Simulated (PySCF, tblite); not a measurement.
# C5H10BBrN2: geometry, infrared bands and NMR shifts

Wanted: the infrared bands and NMR shifts of C5H10BBrN2 (`C=C[C@@H](/C=C\Br)B(N)N`), by calculation.

Computed with tblite 0.8.0 and PySCF 2.14.0, with density-fitted response routines of our own, on a single molecule in the gas phase. Atoms are numbered from 0 throughout.

### 1 Starting geometry

19 atoms, charge 0, multiplicity 1; geometry from: force field or distance geometry start.

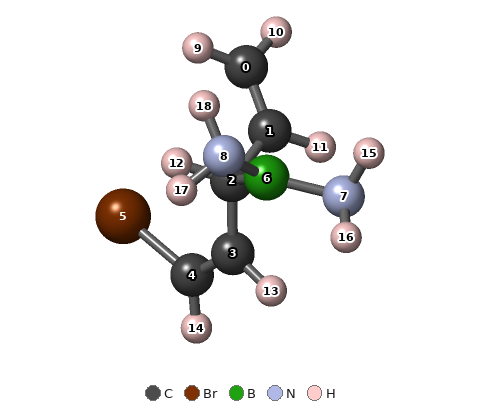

The starting geometry (carbon dark grey, bromine brown, boron green, nitrogen light blue, hydrogen pink), atoms numbered.

### 2 Optimising the geometry with GFN2-xTB

What the job is given:

```
{"job": {"kind": "relax", "xc": "GFN2-xTB", "basis": "xTB"}, "charge": 0, "multiplicity": 1}
C      0.648900     1.818300     1.713500
C      0.578900     0.534400     1.363900
C      0.250100     0.089500    -0.023800
C      1.109700    -1.065500    -0.444100
C      2.383600    -0.934300    -0.824200
Br     3.268000     0.763400    -0.964900
B     -1.307700    -0.307300    -0.094600
N     -1.837900    -1.416000     0.806900
N     -2.247800     0.415400    -1.036500
H      0.458700     2.601800     0.986600
H      0.862400     2.100700     2.736200
H      0.735700    -0.225800     2.144200
H      0.385500     0.927900    -0.738500
H      0.716700    -2.084200    -0.375300
H      2.953400    -1.808900    -1.089700
H     -2.615700    -1.007500     1.389300
H     -2.274200    -2.134000     0.180100
H     -1.869900     0.304000    -2.002900
H     -2.208100     1.437600    -0.792400
```

The run is started by

```bash
OMP_NUM_THREADS=1 python probes_run.py task.json out
```

The driver reads the jobs from task.json and runs them one after another.

The log of the run:

```text
step      E/eV     max force
  0    -731.50505    1.646
  1    -731.68509    1.019
  2    -731.76171    0.724
  3    -731.78313    0.443
  4    -731.79321    0.253
  5    -731.79996    0.230
  6    -731.80373    0.190
  7    -731.80784    0.167
  8    -731.81124    0.103
  9    -731.81287    0.085
 10    -731.81432    0.096
 11    -731.81593    0.116
 12    -731.81833    0.127
 13    -731.82148    0.158
 14    -731.82508    0.138
 15    -731.82862    0.112
 16    -731.83227    0.146
 17    -731.83679    0.200
 18    -731.84241    0.244
 19    -731.84834    0.225
 20    -731.85449    0.184
 21    -731.86197    0.225
 22    -731.87316    0.332
 23    -731.89222    0.532
 24    -731.92336    0.648
 25    -731.97593    0.957
 26    -732.05708    1.106
 27    -732.02727    2.903
 28    -732.23415    0.886
 29    -732.35356    0.715
 30    -732.51466    1.777
 31    -732.64007    0.921
 32    -732.72457    0.662
 33    -732.80033    0.612
 34    -732.87195    0.810
 35    -732.78910    3.909
 36    -732.93298    1.408
 37    -732.97392    1.209
 38    -733.04689    0.576
 39    -733.08633    0.785
 40    -733.12697    0.876
 41    -733.19484    0.431
 42    -733.22112    0.512
 43    -733.25321    0.506
 44    -733.25460    0.767
 45    -733.26952    0.209
 46    -733.27794    0.214
 47    -733.29594    0.348
 48    -733.30657    0.468
 49    -733.31426    0.298
 50    -733.32405    0.247
 51    -733.33547    0.324
 52    -733.34654    0.364
 53    -733.35435    0.250
 54    -733.35856    0.304
 55    -733.36132    0.192
 56    -733.36484    0.156
 57    -733.36764    0.142
 58    -733.37109    0.100
 59    -733.37370    0.113
 60    -733.37569    0.118
 61    -733.37705    0.082
 62    -733.37817    0.088
 63    -733.37927    0.081
 64    -733.38031    0.067
 65    -733.38109    0.054
 66    -733.38189    0.068
 67    -733.38273    0.070
 68    -733.38355    0.067
 69    -733.38428    0.061
 70    -733.38494    0.073
 71    -733.38578    0.094
 72    -733.38686    0.087
 73    -733.38797    0.073
 74    -733.38887    0.073
 75    -733.38954    0.064
 76    -733.39015    0.057
 77    -733.39084    0.055
 78    -733.39159    0.068
 79    -733.39229    0.071
 80    -733.39296    0.088
 81    -733.39364    0.091
 82    -733.39442    0.083
 83    -733.39537    0.075
 84    -733.39648    0.079
 85    -733.39776    0.060
 86    -733.39937    0.101
 87    -733.40144    0.120
 88    -733.40360    0.090
 89    -733.40550    0.096
 90    -733.40713    0.081
 91    -733.40880    0.103
 92    -733.41074    0.151
 93    -733.41210    0.208
 94    -733.41441    0.105
 95    -733.41594    0.088
 96    -733.41741    0.149
 97    -733.41937    0.109
 98    -733.42156    0.163
 99    -733.42326    0.111
100    -733.42428    0.112
101    -733.42509    0.079
102    -733.42601    0.059
103    -733.42680    0.094
104    -733.42777    0.082
105    -733.42895    0.101
106    -733.43058    0.086
107    -733.43231    0.109
108    -733.43366    0.114
109    -733.43565    0.126
110    -733.43750    0.110
111    -733.43916    0.088
112    -733.44000    0.096
113    -733.44135    0.072
114    -733.44401    0.078
115    -733.44455    0.181
116    -733.44518    0.119
117    -733.44599    0.063
118    -733.44630    0.051
119    -733.44669    0.039
120    -733.44698    0.033
121    -733.44716    0.039
122    -733.44735    0.047
123    -733.44769    0.044
124    -733.44800    0.034
125    -733.44830    0.031
126    -733.44846    0.039
127    -733.44858    0.038
128    -733.44872    0.030
129    -733.44889    0.032
130    -733.44905    0.022
131    -733.44917    0.028
132    -733.44930    0.031
133    -733.44950    0.034
134    -733.44979    0.049
135    -733.45013    0.067
136    -733.45043    0.063
137    -733.45067    0.041
138    -733.45093    0.033
139    -733.45127    0.043
140    -733.45172    0.080
141    -733.45220    0.090
142    -733.45267    0.062
143    -733.45307    0.043
144    -733.45340    0.031
145    -733.45365    0.046
146    -733.45388    0.049
147    -733.45416    0.034
148    -733.45450    0.038
149    -733.45485    0.043
150    -733.45516    0.047
151    -733.45542    0.050
152    -733.45569    0.045
153    -733.45597    0.032
154    -733.45618    0.040
155    -733.45637    0.041
156    -733.45662    0.038
157    -733.45691    0.041
158    -733.45720    0.041
159    -733.45741    0.027
160    -733.45754    0.043
161    -733.45768    0.031
162    -733.45780    0.022
163    -733.45790    0.016
164    -733.45797    0.018
165    -733.45805    0.022
166    -733.45813    0.027
167    -733.45822    0.024
168    -733.45832    0.021
169    -733.45842    0.024
170    -733.45853    0.027
171    -733.45866    0.034
172    -733.45877    0.028
173    -733.45885    0.017
174    -733.45890    0.013
175    -733.45894    0.013
176    -733.45898    0.014
177    -733.45902    0.014
178    -733.45906    0.014
179    -733.45910    0.015
180    -733.45915    0.014
181    -733.45919    0.013
182    -733.45923    0.013
183    -733.45926    0.010
184    -733.45928    0.009
```

Relaxation path: (not every step is listed)

| step | energy from step 0 (eV) | largest force (eV/Å) |
| --- | --- | --- |
| 0 | 0.0000 | 1.6458 |
| 1 | -0.1800 | 1.0189 |
| 2 | -0.2567 | 0.7239 |
| 3 | -0.2781 | 0.4434 |
| 4 | -0.2882 | 0.2529 |
| 5 | -0.2949 | 0.2297 |
| 6 | -0.2987 | 0.1896 |
| 7 | -0.3028 | 0.1673 |
| 8 | -0.3062 | 0.1028 |
| 25 | -0.4709 | 0.9568 |
| 42 | -1.7161 | 0.5119 |
| 59 | -1.8687 | 0.1133 |
| 76 | -1.8851 | 0.0570 |
| 93 | -1.9071 | 0.2083 |
| 110 | -1.9325 | 0.1102 |
| 127 | -1.9435 | 0.0377 |
| 144 | -1.9484 | 0.0309 |
| 161 | -1.9526 | 0.0312 |
| 178 | -1.9540 | 0.0139 |
| 179 | -1.9541 | 0.0151 |
| 180 | -1.9541 | 0.0137 |
| 181 | -1.9541 | 0.0135 |
| 182 | -1.9542 | 0.0128 |
| 183 | -1.9542 | 0.0103 |
| 184 | -1.9542 | 0.0085 |

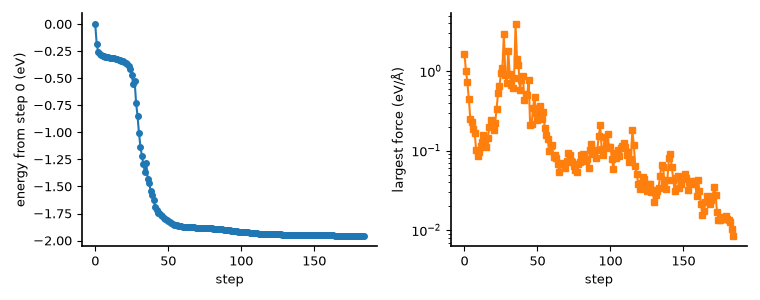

Energy and force, step by step.

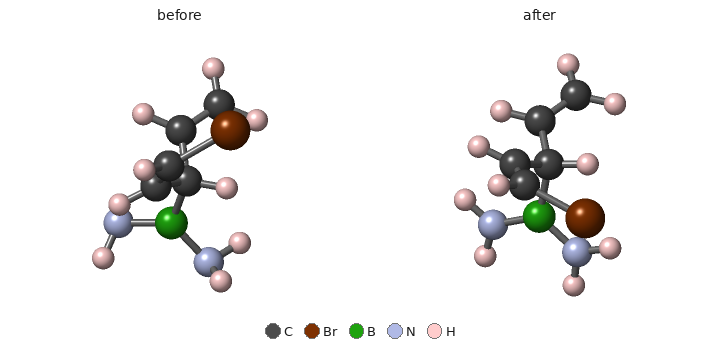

The geometry before (left) and after (right).

Distances of close pairs at the start and the end, largest changes first:

| bond | before (Å) | after (Å) | change (Å) |
| --- | --- | --- | --- |
| B6–N7 | 1.524 | 1.400 | -0.124 |
| B6–N8 | 1.514 | 1.396 | -0.118 |
| N7–H15 | 1.054 | 1.003 | -0.051 |
| N8–H18 | 1.052 | 1.005 | -0.047 |
| N7–H16 | 1.048 | 1.004 | -0.044 |
| N8–H17 | 1.044 | 1.004 | -0.040 |
| C4–Br5 | 1.919 | 1.898 | -0.022 |
| C2–B6 | 1.609 | 1.630 | +0.021 |

The final coordinates are the input of the step that follows.

### 3 Vibrational analysis with GFN2-xTB

What the job is given:

```
{"job": {"kind": "ir", "xc": "GFN2-xTB", "basis": "xTB"}, "charge": 0, "multiplicity": 1}
C      0.414027     1.894238     2.095096
C      0.420002     0.642406     1.673830
C      0.433843     0.236220     0.237119
C      1.323273    -0.927512    -0.015891
C      1.928792    -1.211356    -1.157381
Br     1.773473    -0.116872    -2.699632
B     -1.071111    -0.175862    -0.235808
N     -1.765545    -1.180204     0.449530
N     -1.635517     0.473515    -1.335130
H      0.446835     2.723518     1.407733
H      0.371788     2.145339     3.141359
H      0.383278    -0.167873     2.391821
H      0.759832     1.083272    -0.371962
H      1.458751    -1.626238     0.800738
H      2.546602    -2.076782    -1.327638
H     -1.406758    -1.655649     1.256106
H     -2.694792    -1.470178     0.202410
H     -1.148773     1.160525    -1.881170
H     -2.547801     0.258746    -1.697249
```

The log of the run:

```text
mode    cm-1     km/mol
  1      10.9      0.45
  2      36.6      1.54
  3      62.5      0.28
  4     101.7      0.82
  5     131.9      2.61
  6     190.3      0.30
  7     214.9      0.52
  8     332.5      2.09
  9     352.3      1.88
 10     387.4     14.10
 11     412.9      0.89
 12     448.9      3.01
 13     463.4     12.51
 14     495.3    204.76
 15     499.9    159.31
 16     519.2     34.42
 17     535.6     20.99
 18     626.4      4.99
 19     653.6     11.66
 20     708.1     15.46
 21     790.8      6.34
 22     821.5      2.16
 23     867.7      0.35
 24     880.8     16.30
 25     892.4     47.20
 26     948.5      2.38
 27    1020.4      8.84
 28    1073.0     29.01
 29    1125.0     24.57
 30    1151.1     24.95
 31    1208.5      3.99
 32    1237.5    211.60
 33    1245.8     43.49
 34    1295.5     26.63
 35    1314.3     27.85
 36    1410.4    179.72
 37    1421.1      9.99
 38    1538.3     52.00
 39    1541.0    244.03
 40    1662.6     35.52
 41    1709.9     37.41
 42    2955.3     37.21
 43    3035.5      3.70
 44    3040.2     62.24
 45    3095.1     18.04
 46    3099.1     21.83
 47    3122.1     68.54
 48    3509.7      2.13
 49    3517.2      1.69
 50    3554.7      1.78
 51    3564.8      2.74
```

Which atoms move in the most intense modes:

| cm⁻¹ | km/mol | atoms |
| --- | --- | --- |
| 495 | 204.8 | H18 48 %, H16 18 % |
| 500 | 159.3 | H17 54 %, H15 32 % |
| 1238 | 211.6 | B6 57 % |
| 1410 | 179.7 | B6 58 % |
| 1538 | 52.0 | H17 31 %, H18 29 %, H15 13 %, H16 12 % |
| 1541 | 244.0 | H16 26 %, H15 24 %, N7 14 %, B6 11 % |
| 3040 | 62.2 | H11 51 %, H13 41 % |
| 3122 | 68.5 | H10 55 %, H9 34 % |

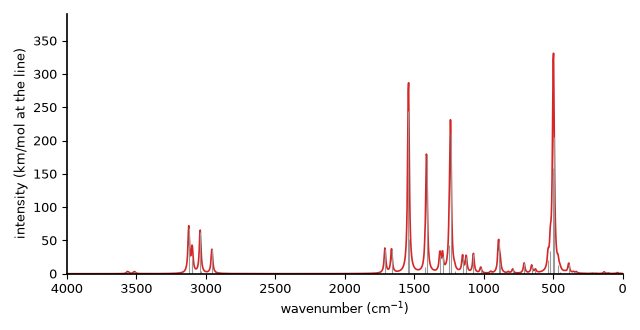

The infrared spectrum from these modes, unscaled. Lines are broadened to a width of 14 cm⁻¹ (Lorentzian).

### 4 Nuclear shieldings: PBE0/pcSseg-1

The job, as its differences from that of step 3:

```diff
@@ -1,2 +1,2 @@
-{"job": {"kind": "ir", "xc": "GFN2-xTB", "basis": "xTB"}, "charge": 0, "multiplicity": 1}
+{"job": {"kind": "nmr", "xc": "PBE0", "basis": "pcSseg-1"}, "charge": 0, "multiplicity": 1}
 C      0.414027     1.894238     2.095096
```

Level: GIAO PBE0/pcSseg-1 NMR shielding, non-relativistic, gas phase.

The log of the run:

```text
coarse grid: 73376 points
cycle   1  E = -2904.0051368210  dE = -2.581e-02  |g| = 8.979e-01  |ddm| = 4.033e+00
cycle   2  E = -2903.9820304661  dE =  2.311e-02  |g| = 7.731e-01  |ddm| = 1.042e+00
cycle   3  E = -2904.0891167633  dE = -1.071e-01  |g| = 1.969e-01  |ddm| = 7.311e-01
cycle   4  E = -2904.0966895623  dE = -7.573e-03  |g| = 8.706e-02  |ddm| = 2.267e-01
cycle   5  E = -2904.0984806044  dE = -1.791e-03  |g| = 1.733e-02  |ddm| = 7.791e-02
cycle   6  E = -2904.0985430121  dE = -6.241e-05  |g| = 4.310e-03  |ddm| = 1.503e-02
cycle   7  E = -2904.0985473889  dE = -4.377e-06  |g| = 1.298e-03  |ddm| = 5.180e-03
final grid: 156032 points
cycle   8  E = -2904.0985579635  dE =  5.552e-07  |g| = 2.010e-03  |ddm| = 3.547e-03
cycle   9  E = -2904.0985561220  dE =  1.841e-06  |g| = 3.351e-03  |ddm| = 4.488e-03
cycle  10  E = -2904.0985589963  dE = -2.874e-06  |g| = 1.992e-04  |ddm| = 2.774e-03
cycle  11  E = -2904.0985590055  dE = -9.173e-09  |g| = 4.396e-05  |ddm| = 1.757e-04
cycle  12  E = -2904.0985590059  dE = -4.657e-10  |g| = 1.156e-05  |ddm| = 5.089e-05
converged SCF energy = -2904.0985590059

GIAO shielding tensors (ppm)
atom      isotropic    diamagn.    paramagn.     s11        s22        s33       span
  0 C       69.915     252.640    -182.725    -38.795     89.838    158.702    197.497
  1 C       37.882     255.991    -218.109    -81.996     48.972    146.669    228.664
  2 C      140.634     248.122    -107.488    127.826    140.219    153.857     26.031
  3 C       38.572     256.212    -217.640    -76.565     52.313    139.967    216.532
  4 C       64.267     249.827    -185.560    -24.941     96.499    121.244    146.185
  5 Br    2180.535    3124.879    -944.344   1644.413   2139.572   2757.621   1113.209
  6 B       75.650     194.436    -118.786     47.780     68.627    110.543     62.763
  7 N      205.800     317.383    -111.584    163.159    211.535    242.705     79.546
  8 N      198.516     316.374    -117.859    157.096    198.086    240.365     83.269
  9 H       26.431      31.751      -5.319     23.227     25.077     30.989      7.762
 10 H       26.600      28.308      -1.708     23.669     25.182     30.951      7.282
 11 H       25.460      32.258      -6.798     22.966     24.713     28.700      5.734
 12 H       28.463      34.281      -5.818     24.328     28.215     32.845      8.517
 13 H       25.237      32.113      -6.876     23.189     24.548     27.975      4.786
 14 H       25.685      29.179      -3.494     19.959     26.791     30.306     10.347
 15 H       29.845      32.940      -3.095     23.279     28.719     37.537     14.259
 16 H       29.758      30.750      -0.991     23.422     26.919     38.934     15.512
 17 H       29.122      32.526      -3.404     23.048     28.214     36.105     13.057
 18 H       29.503      30.690      -1.187     23.392     26.407     38.710     15.318
```

Wall time 56 s (1 thread of Arm Neoverse V1, shared host); peak memory 1.1 GiB.

Shifts follow as δ = σ(reference) − σ, with reference shieldings (ppm) from runs at the same level and on the same kind of geometry: 1H TMS 31.72, 13C TMS 186.9, 15N NH3 267.7, 11B BF3·OEt2 100.1, 79Br HBr 2622. The references are single molecules in the gas phase, so shifts against H2O, NH3, PH3, H3PO4 or CFCl3 are not on the usual liquid scales and can be off by tens of ppm. Atoms listed in one row are averaged.

| atoms | environment | σ (ppm) | δ (ppm) | δ scaled to CDCl3 |
| --- | --- | --- | --- | --- |
| C1 | alkene CH | 37.9 | 149.0 | 143.6 |
| C3 | alkene CH | 38.6 | 148.4 | 142.9 |
| C4 | alkene CH | 64.3 | 122.7 | 102.9 |
| C0 | terminal =CH2 carbon | 69.9 | 117.0 | 112.3 |
| C2 | allylic sp3 CH bonded to B | 140.6 | 46.3 | 43.3 |
| H13 | hydrogen on an alkene CH | 25.24 | 6.48 | 6.21 |
| H11 | hydrogen on an alkene CH | 25.46 | 6.26 | 6.00 |
| H14 | hydrogen on an alkene CH | 25.69 | 6.03 | 5.79 |
| H9 | hydrogen on a terminal =CH2 carbon | 26.43 | 5.29 | 5.09 |
| H10 | hydrogen on a terminal =CH2 carbon | 26.60 | 5.12 | 4.93 |
| H12 | hydrogen on an allylic sp3 CH bonded to B | 28.46 | 3.25 | 3.17 |
| H15, H16, H17, H18 | hydrogen on a nitrogen bonded to B | 29.56 | 2.16 | – |
| Br5 | bromine bonded to C | 2181 | 442 | – |
| B6 | boron bonded to C, 2 N | 75.6 | 24.4 | – |
| N7, N8 | nitrogen bonded to B, 2 H | 202.2 | 65.6 | – |

The scaled column applies a straight-line fit of computed shieldings to shifts measured in CDCl3, with any fitted terms for Cl, Br or S neighbours (root-mean-square error 0.16 ppm for H, 1.9 ppm for C).

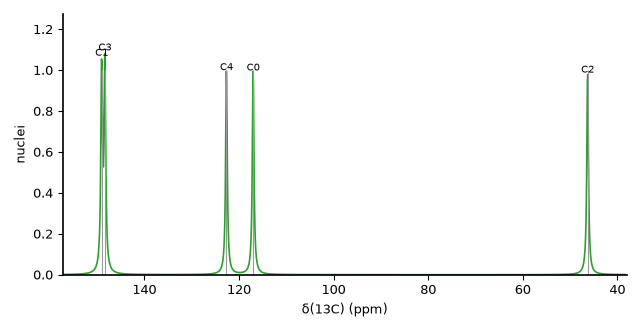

13C lines at the computed shifts, without couplings. Lines are broadened to a width of 0.41 ppm (Lorentzian).

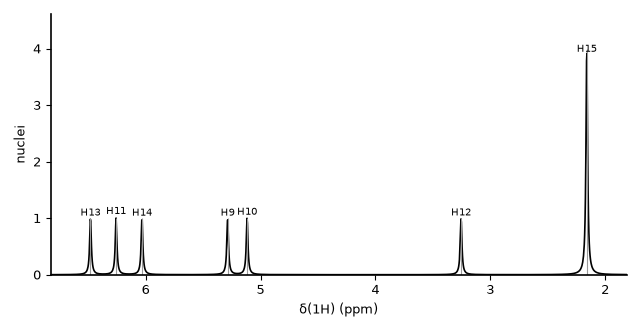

1H lines at the computed shifts, without couplings. Lines are broadened to a width of 0.02 ppm (Lorentzian).

The run also stored atomic charges by several schemes (e):

| atoms | Mulliken | IAO | Hirshfeld | ESP fit |
| --- | --- | --- | --- | --- |
| C0 | -0.14 | -0.34 | -0.11 | -0.44 |
| C1 | -0.20 | -0.11 | -0.04 | -0.24 |
| C2 | -0.38 | -0.26 | -0.10 | 0.12 |
| C3 | -0.10 | -0.12 | -0.04 | -0.06 |
| C4 | -0.09 | -0.25 | -0.06 | -0.41 |
| Br5 | -0.15 | -0.01 | -0.02 | -0.06 |
| B6 | 0.60 | 0.31 | 0.17 | 0.70 |
| N7, N8 | -0.47 | -0.59 | -0.26 | -1.10 |

IAO charges:

C0 -0.34; C1 -0.11; C2 -0.26; C3 -0.12; C4 -0.25; Br5 -0.01; B6 0.31; N7 -0.59; N8 -0.58; H9 0.14; H10 0.15; H11 0.13; H12 0.15; H13 0.15; H14 0.17; H15 0.26; H16 0.26; H17 0.27; H18 0.26

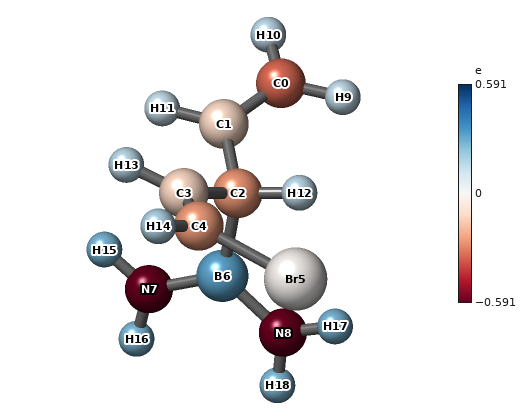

IAO charges, as colours on the atoms.

Mayer bond orders: C0–C1 2.01, C1–C2 1.02, C2–C3 1.02, C3–C4 1.88, C4–Br5 1.03, C2–B6 0.80, B6–N7 1.23, B6–N8 1.26.

### 5 What came out

| quantity | value |
| --- | --- |
| strongest single infrared mode (GFN2-xTB) | 1541 cm⁻¹, 244 km/mol |
| zero-point energy (GFN2-xTB) | 92.7 kcal/mol |
| 13C shifts against TMS (PBE0/pcSseg-1) | 149.0, 148.4, 122.7, 117.0, 46.3 ppm |
| 1H shifts against TMS (PBE0/pcSseg-1, means over atoms taken as alike) | 6.48, 6.26, 6.03, 5.29, 5.12, 3.25, 2.16 ppm |
| 79Br shifts against HBr (PBE0/pcSseg-1) | 442 ppm |
| 11B shifts against BF3·OEt2 (PBE0/pcSseg-1) | 24.4 ppm |
| 15N shifts against NH3 (PBE0/pcSseg-1, means over atoms taken as alike) | 65.6 ppm |

**Reading.** Relaxing lowered the energy by 1.954 eV in 184 steps; the close pair that moved most is B6–N7, from 1.524 to 1.400 Å. No mode is imaginary among the 51: a minimum at this level. GFN2-xTB is a fitted tight-binding method: band positions and strengths are rough. Its intensities can rank the bands wrongly. C4 stands next to heavy halogen, whose spin-orbit shielding this run leaves out, so the computed shift lies too far downfield, most of all for carbon beside Br or I. At PBE0/pcSseg-1: The widest tensor belongs to Br5: span 1113 ppm, with a paramagnetic part of -944 ppm. Spin-orbit coupling is left out, which matters for shieldings and couplings at and beside the heavy atoms.
